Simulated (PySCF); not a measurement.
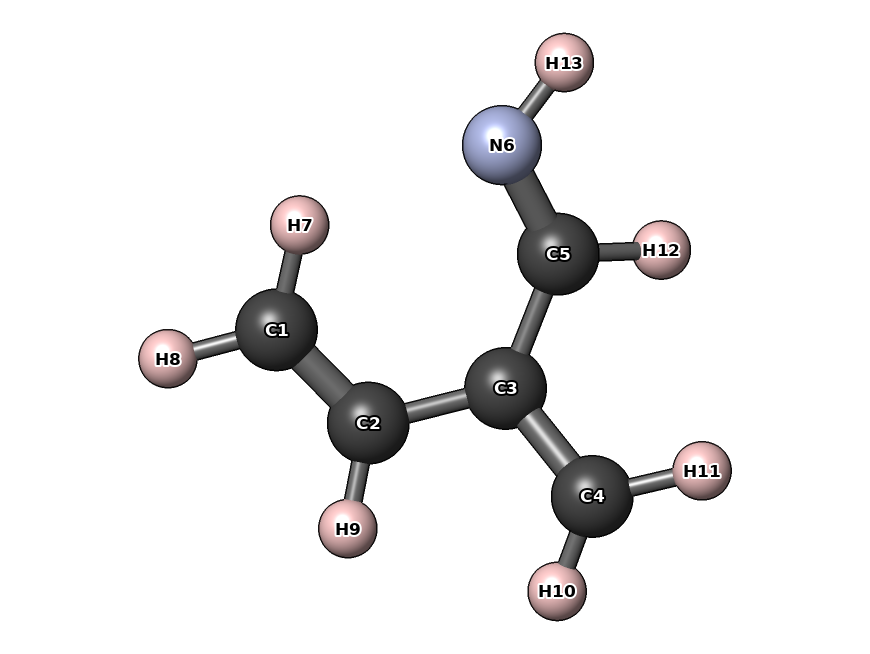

The thickness of each stick grows with its Mayer bond order. Geometry: a distorted geometry made from a computed GFN2-xTB structure, not a minimum. Method: PBE0/pcSseg-1 (PySCF 2.14.0).

List the Mayer bond orders of C1–C2, C1–H7, C1–H8, C2–C3, C2–H9, C3–C4, C3–C5, C4–H10, C4–H11, C5–N6, C5–H12, N6–H13.

```csv
bond,Mayer order,length (Å)
C1–C2,1.88,1.322
C1–H7,0.92,1.101
C1–H8,0.95,1.136
C2–C3,1.09,1.427
C2–H9,0.95,1.083
C3–C4,1.77,1.424
C3–C5,1.05,1.464
C4–H10,0.94,1.044
C4–H11,0.95,1.150
C5–N6,1.95,1.305
C5–H12,0.91,1.193
N6–H13,0.92,1.044
```

The PBE0/pcSseg-1 NMR shielding run behind this (13 atoms in its input) took 12 s of wall time on one thread (processor not recorded).
